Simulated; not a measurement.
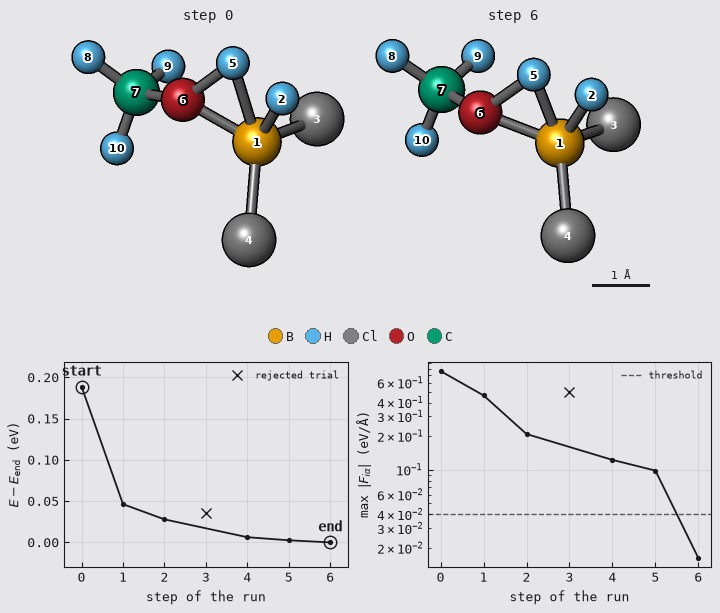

First and last geometry of a constrained relaxation of CH5BCl2O, with the history of the run. Style: ball-and-stick. Shown at a tilt.

The reaction that was planned forms B1–O6, H2–H5 and breaks B1–H2, H5–O6 (atoms numbered from 1 in input order).

All numbers below come from an electronic-structure code, RKS PBE0-D4/def2-SVP. Settings: held fixed: the distance between atoms 1 (B) and 6 (O), the distance between atoms 2 (H) and 5 (H), the distance between atoms 1 (B) and 2 (H), the distance between atoms 5 (H) and 6 (O), counting from 1; force threshold 0.04 eV/Å; at most 150 steps.

### What do the curves and the structures tell?

It converged. After 5 accepted moves (6 points after the start) the energy has fallen by 0.189 eV. Largest force component left free by the constraints: 0.76 eV/Å at the start, 0.016 eV/Å at the end. The line search rejected the trial step at point 3 of the run, counted from 0. Cl4 moves most after the best rigid fit: 0.43 Å. Largest moves by element: Cl 0.43 Å, H 0.29 Å, O 0.26 Å, C 0.05 Å, B 0.05 Å. Among the contacts that change: B1–H5 1.682 → 1.489 Å, O6–C7 1.428 → 1.416 Å, B1–Cl4 1.780 → 1.791 Å, C7–H10 1.091 → 1.100 Å. Bond angles that change, for instance: H2–B1–O6 89.9° → 98.8°, H2–B1–Cl4 112.8° → 104.6°, H2–B1–Cl3 106.7° → 104.5°. Cost: 14 s on 4 threads of Arm Neoverse V1 (shared host).
